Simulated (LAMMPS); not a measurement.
# How 52SiO₂–24B₂O₃–12Na₂O–12CaO (mol %) glass is made in a simulation

84 atoms are held at 3000 K as a melt and then, over the shaded 54 ps, cooled to 300 K at 50 K/ps at fixed volume, with Guillot and Sator's pair potential (2007) with the boron terms of Wang and co-workers (2018) in LAMMPS; after 10 ps more at zero pressure the cell has 2.43 g/cm³. Dots are single snapshots, and so few atoms make the temperature jump about.

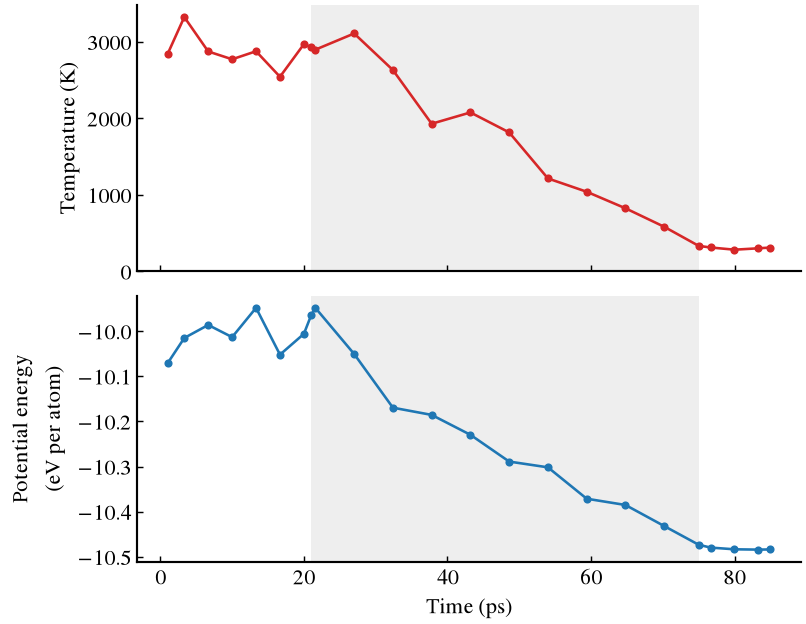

From the melt to the end the potential energy falls by 0.49 eV per atom. Atoms that swing about fixed places lose 3/2 k_B of it for each kelvin, 0.33 eV from the mean 2827 K of the melt to 299 K; the other 0.16 eV goes with the change of structure, and with the wider swings of a melt. 50 K/ps is 5 × 10¹³ K/s, far faster than bulk samples can be quenched.

The run (LAMMPS, preparing the cell, Na6Ca3Si13B12O50, 84 atoms) took 29 s on 1 thread of Intel Xeon Platinum 8488C (Sapphire Rapids), shared host.
